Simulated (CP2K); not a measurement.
**GeSiH3ClO (SMILES Cl[SiH]1[O][GeH2]1) at PBE/DZVP-MOLOPT-SR-GTH (core potential)**

What is the vertical singlet–triplet gap of GeSiH3ClO at PBE/DZVP-MOLOPT-SR-GTH (core potential)? 

The results are computed with CP2K 2026.2.

1 further run of the same task is left out (set aside as unsound or not needed).

**1. The system as given**

GeSiH3ClO has 7 atoms, charge 0, and is taken as a singlet. As SMILES, `Cl[SiH]1[O][GeH2]1`. Geometry: relaxed at PBE0-D4/def2-TZVP.

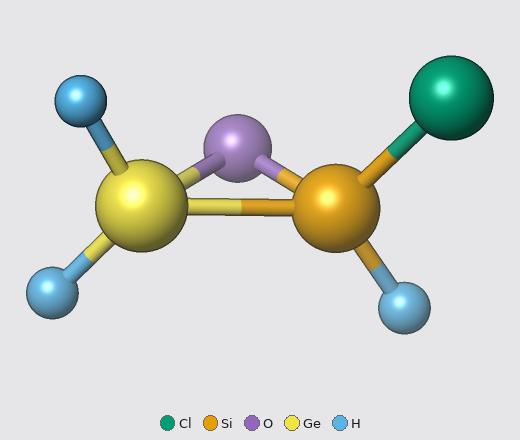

Viewed from a chosen angle; chlorine teal, silicon amber, oxygen purple, germanium yellow, hydrogen blue.

**2. The energy at PBE/DZVP-MOLOPT-SR-GTH (core potential)**

Contents of job.inp:

```
&GLOBAL
    PROJECT job
    RUN_TYPE ENERGY
    PRINT_LEVEL MEDIUM
&END GLOBAL

&FORCE_EVAL
    METHOD QS
    &DFT
        BASIS_SET_FILE_NAME BASIS_MOLOPT
        POTENTIAL_FILE_NAME GTH_POTENTIALS
        CHARGE 0
        MULTIPLICITY 1
        # Quickstep
        &QS
            METHOD GPW
            EPS_DEFAULT 1.0E-10
        &END QS
        &MGRID
            CUTOFF 400
            REL_CUTOFF 50
            NGRIDS 4
        &END MGRID
        &POISSON
            PERIODIC NONE
            POISSON_SOLVER MULTIPOLE
        &END POISSON
        # self-consistent field
        &SCF
            SCF_GUESS ATOMIC
            EPS_SCF 1.0E-06
            MAX_SCF 30
            &OT ON
                MINIMIZER DIIS
                PRECONDITIONER FULL_ALL
            &END OT
            &OUTER_SCF
                EPS_SCF 1.0E-06
                MAX_SCF 5
            &END OUTER_SCF
        &END SCF
        # exchange and correlation
        &XC
            &XC_FUNCTIONAL PBE
            &END XC_FUNCTIONAL
        &END XC
        &PRINT
            &MOMENTS
                PERIODIC F
                REFERENCE COM
                MAX_MOMENT 1
            &END MOMENTS
            &MO_CUBES
                NLUMO 3
                NHOMO -1
                WRITE_CUBE F
            &END MO_CUBES
            &HIRSHFELD OFF
            &END HIRSHFELD
        &END PRINT
    &END DFT
    # structure
    &SUBSYS
        &CELL
            ABC [angstrom] 9.9 11.8 9
            PERIODIC NONE
        &END CELL
        &COORD
            Cl     0.946700    -2.488800     0.655700
            Si    -0.269300    -1.038200    -0.101800
            O      0.399800     0.013200    -1.157400
            Ge     0.044800     1.152900     0.326900
            H     -1.538000    -1.691900    -0.484400
            H     -0.900200     2.274100    -0.128200
            H      1.377500     1.710600     0.843500
        &END COORD
        &TOPOLOGY
            &CENTER_COORDINATES
            &END CENTER_COORDINATES
        &END TOPOLOGY
        &KIND Cl
            BASIS_SET DZVP-MOLOPT-SR-GTH-q7
            POTENTIAL GTH-PBE-q7
        &END KIND
        &KIND Si
            BASIS_SET DZVP-MOLOPT-SR-GTH-q4
            POTENTIAL GTH-PBE-q4
        &END KIND
        &KIND O
            BASIS_SET DZVP-MOLOPT-SR-GTH-q6
            POTENTIAL GTH-PBE-q6
        &END KIND
        &KIND Ge
            BASIS_SET DZVP-MOLOPT-SR-GTH-q4
            POTENTIAL GTH-PBE-q4
        &END KIND
        &KIND H
            BASIS_SET DZVP-MOLOPT-SR-GTH-q1
            POTENTIAL GTH-PBE-q1
        &END KIND
    &END SUBSYS
&END FORCE_EVAL
```

Launch:

```console
$ OMP_NUM_THREADS=1 cp2k.psmp job.inp > job.out
```

What it wrote:

```text
CP2K| version string:                                       CP2K version 2026.2
[...]
 GLOBAL| Method name                                                        CP2K
[...]
 GLOBAL| Run type                                                         ENERGY
[...]
 DFT| Spin restricted Kohn-Sham (RKS) calculation                            RKS
 DFT| Multiplicity                                                             1
[...]
 DFT| Charge                                                                   0
[...]
 FUNCTIONAL| PBE:
 QS| Method:                                                                 GPW
[...]
 QS| Density cutoff [a.u.]:                                                200.0
[...]
 QS| Relative density cutoff [a.u.]:                                        25.0
[...]
                             - Atoms:                                          7
[...]
                             - Spherical basis functions:                     67
[...]
 Number of electrons:                                                         24
[...]
     1 OT DIIS     0.15E+00    1.3     0.18465596       -39.0555244429 -3.91E+01
[...]
    22 OT DIIS     0.15E+00    1.3     0.00000069       -40.6228645268 -4.76E-11
  *** SCF run converged in    22 steps ***
[...]
  Overlap energy of the core charge distribution:               0.00000133741922
  Self energy of the core charge distribution:                -98.08775338182150
  Core Hamiltonian energy:                                     25.34078761699379
  Hartree energy:                                              41.97875545405788
  Exchange-correlation energy:                                 -9.85465555347747
  Total energy:                                               -40.62286452682808
[...]
                     Mulliken Population Analysis
 #  Atom  Element  Kind  Atomic population                           Net charge
       1     Cl       1          7.121060                             -0.121060
       2     Si       2          3.771616                              0.228384
       3     O        3          6.529150                             -0.529150
       4     Ge       4          3.787028                              0.212972
       5     H        5          0.940872                              0.059128
       6     H        5          0.926313                              0.073687
       7     H        5          0.923960                              0.076040
 # Total charge                             24.000000                 -0.000000
[...]
  Dipole moment [Debye]
    X= -0.1124826E+01 Y=  0.1210836E+01 Z=  0.1348054E+01  Total=      2.1327463
[...]
 HOMO - LUMO gap [eV] :    4.044202
 ENERGY| Total FORCE_EVAL ( QS ) energy [hartree]            -40.622864526828081
[...]
```

Run time: 31 s. Hardware: 1 thread of Arm Neoverse V1, shared host; peak memory 0.84 GiB.

**3. The triplet**

Contents of calc.inp:

```
&GLOBAL
   PROJECT_NAME calc
   RUN_TYPE ENERGY
   PRINT_LEVEL MEDIUM
&END GLOBAL

&FORCE_EVAL
   METHOD QS
   &DFT
      BASIS_SET_FILE_NAME BASIS_MOLOPT
      POTENTIAL_FILE_NAME GTH_POTENTIALS
      CHARGE 0
      MULTIPLICITY 3
      UNRESTRICTED_KOHN_SHAM T
      &QS
         METHOD GPW
         EPS_DEFAULT 1.0E-10
      &END QS
      &MGRID
         CUTOFF 400
         REL_CUTOFF 50
         NGRIDS 4
      &END MGRID
      &POISSON
         PERIODIC NONE
         POISSON_SOLVER MULTIPOLE
      &END POISSON
      &SCF
         SCF_GUESS ATOMIC
         EPS_SCF 1.0E-05
         MAX_SCF 40
         &OT ON
            MINIMIZER DIIS
            PRECONDITIONER FULL_ALL
         &END OT
         &OUTER_SCF
            EPS_SCF 1.0E-05
            MAX_SCF 2
         &END OUTER_SCF
      &END SCF
      &XC
         &XC_FUNCTIONAL PBE
         &END XC_FUNCTIONAL
      &END XC
      &PRINT
         &MOMENTS
            PERIODIC F
            REFERENCE COM
            MAX_MOMENT 1
         &END MOMENTS
         &MO_CUBES
            NLUMO 2
            NHOMO -1
            WRITE_CUBE F
         &END MO_CUBES
         &HIRSHFELD OFF
         &END HIRSHFELD
      &END PRINT
   &END DFT
   &SUBSYS
      &CELL
         ABC [angstrom] 9.9 11.8 9
         PERIODIC NONE
      &END CELL
      &COORD
         SCALED T
         Cl   0.60373232   0.29818220   0.59029444
         Si   0.48090404   0.42111441   0.50612778
         O    0.54848990   0.51021610   0.38883889
         Ge   0.51263131   0.60680085   0.55376111
         H    0.35275253   0.36571610   0.46361667
         H    0.41717677   0.70181780   0.50319444
         H    0.64724747   0.65406356   0.61116111
      &END COORD
      &KIND Cl
         BASIS_SET DZVP-MOLOPT-SR-GTH-q7
         POTENTIAL GTH-PBE-q7
      &END KIND
      &KIND Si
         BASIS_SET DZVP-MOLOPT-SR-GTH-q4
         POTENTIAL GTH-PBE-q4
      &END KIND
      &KIND O
         BASIS_SET DZVP-MOLOPT-SR-GTH-q6
         POTENTIAL GTH-PBE-q6
      &END KIND
      &KIND Ge
         BASIS_SET DZVP-MOLOPT-SR-GTH-q4
         POTENTIAL GTH-PBE-q4
      &END KIND
      &KIND H
         BASIS_SET DZVP-MOLOPT-SR-GTH-q1
         POTENTIAL GTH-PBE-q1
      &END KIND
   &END SUBSYS
&END FORCE_EVAL
```

Launch:

```console
$ OMP_NUM_THREADS=1 cp2k.psmp -i calc.inp > calc.out 2>&1
```

What it wrote:

```text
CP2K| version string:                                       CP2K version 2026.2
[...]
 GLOBAL| Method name                                                        CP2K
[...]
 GLOBAL| Run type                                                         ENERGY
[...]
 DFT| Spin unrestricted (spin-polarized) Kohn-Sham calculation               UKS
 DFT| Multiplicity                                                             3
[...]
 DFT| Charge                                                                   0
[...]
 FUNCTIONAL| PBE:
 QS| Method:                                                                 GPW
[...]
 QS| Density cutoff [a.u.]:                                                200.0
[...]
 QS| Relative density cutoff [a.u.]:                                        25.0
[...]
                             - Atoms:                                          7
[...]
                             - Spherical basis functions:                     67
[...]
 Number of electrons:                                                         13
[...]
     1 OT DIIS     0.15E+00    2.0     0.09019903       -38.8493270008 -3.88E+01
[...]
    28 OT DIIS     0.15E+00    2.2     0.00000884       -40.4949549316 -6.31E-08
  *** SCF run converged in    28 steps ***
[...]
  Overlap energy of the core charge distribution:               0.00000133741968
  Self energy of the core charge distribution:                -98.08775338182150
  Core Hamiltonian energy:                                     25.49684176567289
  Hartree energy:                                              41.95490330083811
  Exchange-correlation energy:                                 -9.85894795369189
  Total energy:                                               -40.49495493158270
[...]
                     Mulliken Population Analysis
 #  Atom  Element  Kind  Atomic population (alpha,beta) Net charge  Spin moment
       1     Cl       1         3.602450     3.511873    -0.114323     0.090577
       2     Si       2         2.224556     1.611408     0.164035     0.613148
       3     O        3         3.346138     3.091352    -0.437490     0.254786
       4     Ge       4         2.336801     1.479157     0.184042     0.857644
       5     H        5         0.506443     0.437059     0.056498     0.069384
       6     H        5         0.495630     0.431919     0.072452     0.063711
       7     H        5         0.487982     0.437233     0.074785     0.050749
 # Total charge and spin       13.000000    11.000000    -0.000000     2.000000
[...]
  Dipole moment [Debye]
    X= -0.9364749E+00 Y=  0.8694098E+00 Z=  0.7478629E+00  Total=      1.4805937
[...]
 HOMO - LUMO gap [eV] :    2.121523
 ENERGY| Total FORCE_EVAL ( QS ) energy [hartree]            -40.494954931582704
[...]
```

It took 65 s on 1 thread of Arm Neoverse V1, shared host; peak memory 1.1 GiB.

**4. Summary of results**

Level: PBE/DZVP-MOLOPT-SR-GTH (core potential).

| quantity | value |
| --- | --- |
| singlet: total energy | -40.62286 Eh |
| singlet: dipole moment | 2.13 D |
| singlet: HOMO energy | -5.89 eV |
| singlet: LUMO energy | -1.84 eV |
| singlet: HOMO–LUMO gap | 4.04 eV |
| triplet: total energy | -40.49495 Eh |
| triplet: dipole moment | 1.48 D |
| triplet: HOMO energy (highest over α and β) | -2.64 eV |
| triplet: ⟨S²⟩ | 2.005 |
| vertical energy of the triplet above the singlet | 3.481 eV |

In words: At this shape the triplet lies 3.48 eV (80 kcal/mol) above the singlet.
